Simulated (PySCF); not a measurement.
Input file:

```
{"job": {"xc": "wB97X-D", "basis": "pcSseg-1", "solvent": "chloroform", "kind": "nmr", "pop": true}, "charge": 0, "multiplicity": 1}
C     -2.134591    -0.293307    -0.124907
C     -0.825562     0.320497    -0.594557
C      0.398436    -0.280930     0.079917
C      1.710908     0.334579    -0.375215
O      2.834118    -0.261821     0.214616
H     -2.273210    -0.156750     0.959891
H     -3.000702     0.160088    -0.630470
H     -2.161117    -1.376572    -0.324857
H     -0.731545     0.199122    -1.688554
H     -0.842756     1.410519    -0.415902
H      0.442082    -1.368289    -0.105070
H      0.307223    -0.160910     1.176951
H      1.686647     1.431103    -0.199654
H      1.824980     0.200118    -1.463355
H      2.760676    -0.149454     1.168300
```

Run with:

```sh
OMP_NUM_THREADS=1 python ens_run.py task.json out
```

Geometry: PBE0-D3(BJ)/def2-SVP.

Theory: wB97X-D/pcSseg-1, SCF density, in a chloroform solvent model, non-relativistic (PySCF).

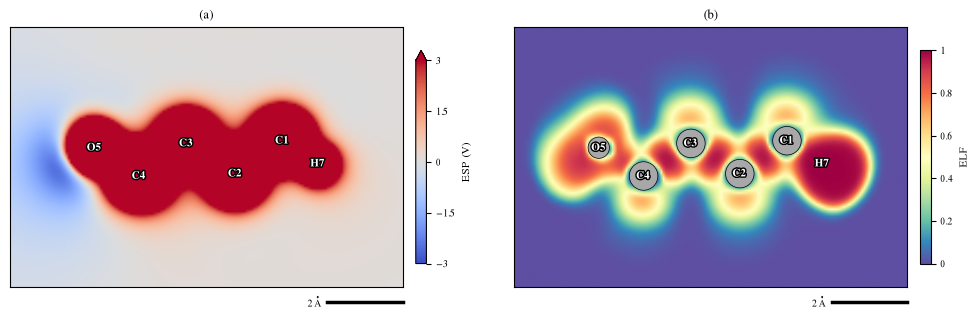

C$_{4}$H$_{10}$O (SMILES CCCCO). (a) molecular electrostatic potential; (b) ELF on the plane of atoms C3, C4 and O5. Grey discs cover the atomic cores in the ELF map.

> Read the bonding off the picture.

- Atoms in the plane: C, O and H.
- C–O (1.40 Å): the ELF peaks at about 0.90 between the atoms (a polar covalent bond).
- C–C (1.52 Å): the ELF peaks at about 0.95 between the atoms; a covalent bond.
- C–H (1.10 Å): the ELF climbs to about 1 towards the hydrogen, as it does in any bond to H (an ordinary covalent bond to hydrogen).
- The ELF also peaks beside O5, away from the bonds: lone-pair regions.
- Outside the dense part of the molecule the potential is most negative (−2.5 V) near O5.

The wB97X-D/pcSseg-1 NMR shielding run behind this (15 atoms in its input) took 15 s of wall time on one thread of Arm Neoverse V2, with a peak memory of 0.79 GiB. The host was shared with other jobs.
